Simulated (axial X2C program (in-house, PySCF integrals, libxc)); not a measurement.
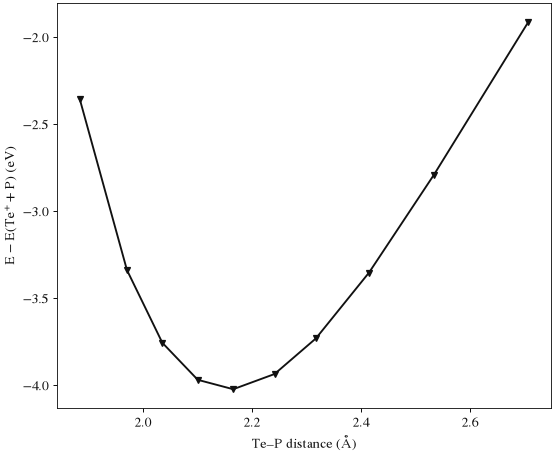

Energy at 10 bond lengths, for one set of occupations held fixed; the line joins the points. A polynomial of degree 6 through 9 points gives rₑ = 2.160 Å, ωₑ = 563.5 cm⁻¹, ωₑxₑ = 1.3 cm⁻¹ and Bₑ = 0.1445 cm⁻¹. The minimum lies 4.02 eV below Te⁺ + P, each computed as one determinant at the same level.

# Relativistic diatomic calculation for TeP⁺

- system: TeP⁺, single determinant with Ω = 0.
- method: PBE0, two-component X2C with atomic mean-field Coulomb and Gaunt terms, Te dyall-cv3z, P dyall-v3z (cores contracted) (axial X2C program (in-house, PySCF integrals, libxc))

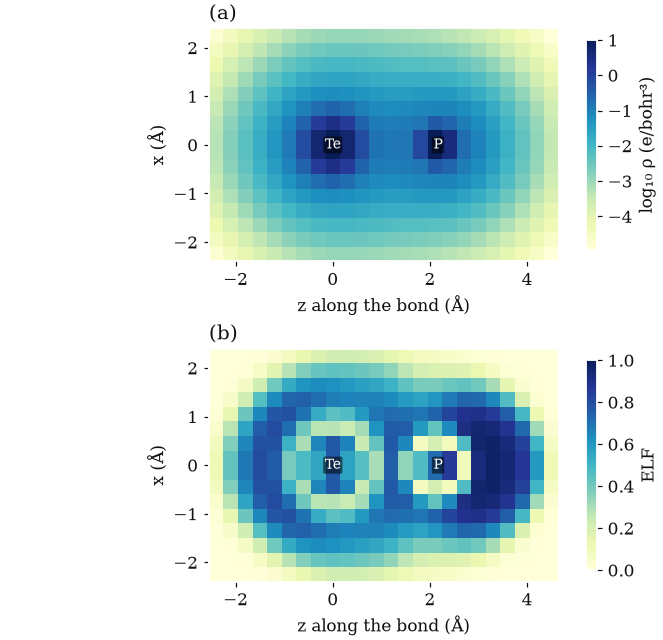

(a) electron density on a logarithmic scale; (b) electron localisation function, in a plane that holds the axis, at 2.17 Å, on points 0.3 Å apart (one half computed, the other mirrored); the structure near the nuclei is finer than these points.

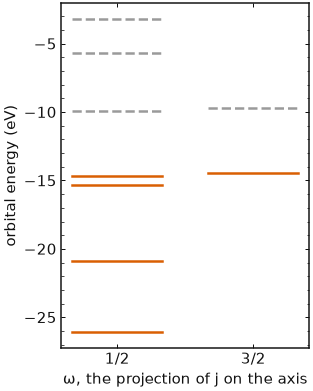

Orbital energies near the frontier at 2.17 Å, filled (solid) and empty (dashed); the Kramers partners at −ω are degenerate and not drawn. The highest filled spinor (3/2; 51 % Te p, 43 % P p) lies at −14.47 eV, the lowest empty one (1/2; 56 % P p, 34 % Te p) at −9.92 eV.

These pictures come from the run below.

**Input file**
```
{"zs": [52, 15], "q": 1, "bas": ["dyall-cv3z", "dyall-v3z"], "levels": ["PBE0", "HF", "BHandHLYP"], "cc": true, "r0": 2.3, "thr": -1.0, "nmax": 90, "npts": 10, "nst": 2, "ntry": 6}
```

The line is the task of a batch: nuclear charges, charge, bases, the levels to run, a first guess of the distance and further settings. This report covers PBE0 with spin-orbit coupling. The log is that of the reference distance 2.166 Å, started from orbitals converged before.

Launched within a batch (the task file carries these settings):
```bash
python <driver script> task.json out
```

**The program's output**
```
two-component X2C + atomic mean field  PBE0
basis functions 170  fitting functions 922  grid points 5080
iter        total energy     max residual
   1      -7132.342178186     4.10e-05
   2      -7132.342178189     1.56e-05
converged
one-electron -10148.71448742  Coulomb 3030.03603078  exact exchange -49.27244250  xc functional -150.86148825  nuclear repulsion 190.56243053  atomic mean-field constant -4.09222131
```

**The points of the curve**

| R (Å) | E (hartree) | dipole (D; origin at the first atom, positive when the second is positive) | highest filled (eV) | lowest empty (eV) |
| --- | --- | --- | --- | --- |
| 1.884 | −7132.280869 | 2.80 | −15.07 | −9.34 |
| 1.971 | −7132.317017 | 3.09 | −15.08 | −9.53 |
| 2.036 | −7132.332375 | 3.31 | −14.91 | −9.67 |
| 2.101 | −7132.340192 | 3.54 | −14.68 | −9.80 |
| 2.166 | −7132.342178 | 3.77 | −14.47 | −9.92 |
| 2.242 | −7132.338969 | 4.04 | −14.24 | −10.06 |
| 2.318 | −7132.331456 | 4.30 | −14.03 | −10.18 |
| 2.415 | −7132.317555 | 4.64 | −13.78 | −10.31 |
| 2.534 | −7132.296893 | 5.03 | −13.52 | −10.44 |
| 2.708 | −7132.264606 | 5.54 | −13.21 | −10.54 |

**Summary**

- outcome: converged
- bond length rₑ: 2.160 Å
- ωₑ: 563.5 cm⁻¹
- energy at the minimum: −7132.34220 hartree
- depth below the fragments: 4.02 eV
- hardware: 1 thread of INTEL XEON PLATINUM @ 2.10GHz (Emerald Rapids), 24 GiB of memory available, shared host
- wall time: 6 s
- peak memory: 0.63 GiB
